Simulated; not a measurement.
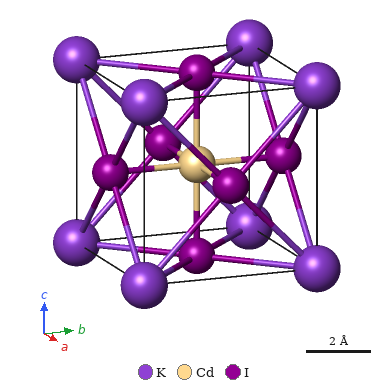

The figure gives a ball-and-stick picture of the atoms, viewed slightly off an axis. The wireframe shows the conventional unit cell.

KCdI₃, space group P4/mmm (No. 123), a = 5.878 Å, b = 5.878 Å, c = 5.983 Å, α = 90.00°, β = 90.00°, γ = 90.00°. The cell started as a structure type filled with these elements by a generator (whether the compound takes this form wasn't checked). The cell was then strained or its atoms displaced on purpose. It was the input of a calculation with the program.

This one geometry was computed with an electronic-structure code (DFT, plane waves, PAW) at three levels of theory: HSE06, r2SCAN and PBE. It was relaxed with r2SCAN and then strained.

Q: How does the band gap change with the level of theory?

A: PBE: a metal; r2SCAN: a gap of 0.18 eV, indirect; HSE06: a gap of 0.58 eV, indirect.

Q: Collect the results in a table.

A:
| level | cutoff (eV) | k-mesh of the run's cell | gap (eV) | pressure (GPa) |
| --- | --- | --- | --- | --- |
| HSE06 | 420 | 4×4×4 | 0.58 | 0.4 |
| r2SCAN | 500 | 4×4×4 | 0.18 | 0.3 |
| PBE | 420 | 4×4×4 | metal | 0.9 |

Gaps are taken on the k-mesh, the band path or extra points of each run.

Wall time of the runs with 5 atoms in the input: PBE single point, 3.6 s; r2SCAN single point, 8.1 s; HSE06 single point, 2.2 min. They ran on 4 threads of Arm Neoverse V1. This isn't a like-for-like benchmark. The hosts were shared with other jobs. The program was a development build.
